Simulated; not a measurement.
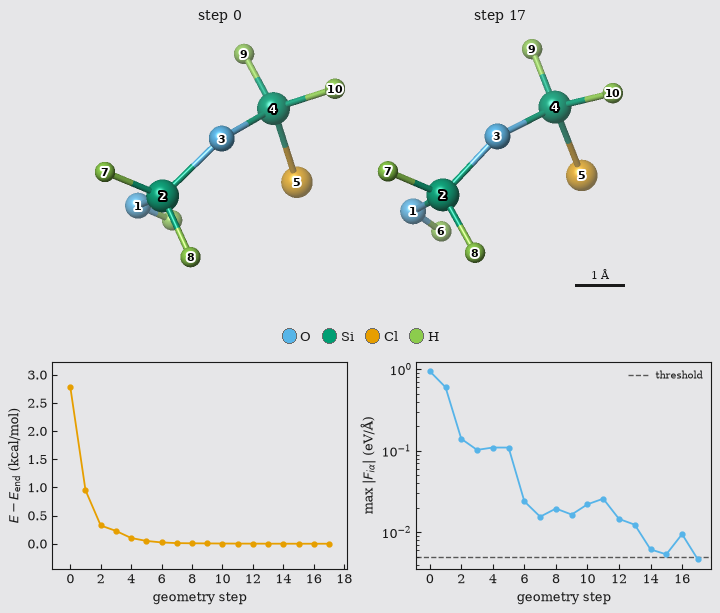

First and last geometry of a relaxation of Si₂H₅O₂Cl, with the history of the run. Style: ball-and-stick. Shown from a free direction.

The start comes from PBE-D4/def2-SVP.

These are results of RKS PBE0-D4/def2-TZVP, not measurements. (force threshold 0.005 eV/Å; at most 150 steps)

Question: Did the run converge, and what did it change?

Answer: It converged. After 17 geometry steps the energy has fallen by 2.79 kcal/mol. The largest force component goes from 0.95 to 0.0047 eV/Å. H6 moves most after the best rigid fit: 0.32 Å. By element the largest moves are H 0.32 Å, O 0.21 Å, Cl 0.17 Å, Si 0.04 Å. Some distances before and after: Si2–O3 1.694 → 1.644 Å, Si4–Cl5 2.105 → 2.064 Å, O3–Si4 1.659 → 1.618 Å, O1–Si2 1.671 → 1.635 Å. Bond angles that change, for instance: Si2–O3–Si4 133.1° → 142.3°, Si2–O1–H6 114.2° → 118.0°.

| step | E − E(0), kcal/mol | largest force component, eV/Å |
| --- | --- | --- |
| 0 | 0.00 | 0.9514 |
| 1 | -1.84 | 0.6043 |
| 2 | -2.46 | 0.1405 |
| 3 | -2.56 | 0.1028 |
| 4 | -2.68 | 0.1099 |
| 5 | -2.74 | 0.1098 |
| 6 | -2.76 | 0.0240 |
| 7 | -2.77 | 0.0156 |
| 8 | -2.78 | 0.0196 |
| 9 | -2.78 | 0.0165 |
| 10 | -2.78 | 0.0221 |
| 11 | -2.78 | 0.0259 |
| 12 | -2.78 | 0.0146 |
| 13 | -2.79 | 0.0124 |
| 14 | -2.79 | 0.0062 |
| 15 | -2.79 | 0.0054 |
| 16 | -2.79 | 0.0095 |
| 17 | -2.79 | 0.0047 |

Timing: the PBE0-D4/def2-TZVP relaxation behind this (10 atoms in its input) took 63 s (wall time) on 4 threads (processor not recorded). The program was a development build.
